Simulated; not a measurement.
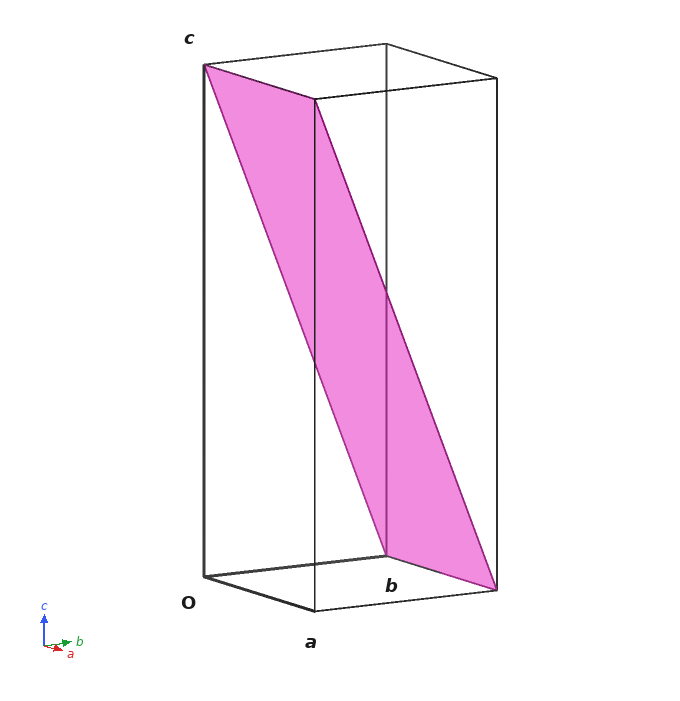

Every member of one family of equally spaced planes, hx + ky + lz = a whole number, that cuts the unit cell is shaded (one member passes through the origin O, touching the cell only at an edge or corner). Crystal: CmCl2, the input geometry of an electronic-structure calculation (not necessarily at equilibrium); the starting structure was generated, so it need not be a known form of this composition. All values are computed from the atomic coordinates in the standard setting (tolerance 0.002 Å).

a = 3.776 Å, b = 3.776 Å, c = 9.242 Å, α = 90.00°, β = 90.00°, γ = 90.00°.

**What are the Miller indices?**

(0 1 1); the opposite sign names the same planes. The member next to the origin meets the axes a never, b at 1, c at 1.

**What is the spacing?**

d = 3.496 Å.

**The space group is I4/mmm, No. 139. How many reflections hkl are equivalent to this one (itself included), and does it occur?**

8 reflections are equivalent in the Laue class 4/mmm. The space group allows the reflection.

A run of the LDA single point behind this (3 atoms in its input) took 7.5 s (wall time) on 4 threads of Arm Neoverse N1, with a peak memory of 0.46 GiB. The host was shared with other jobs. The program was a development build.
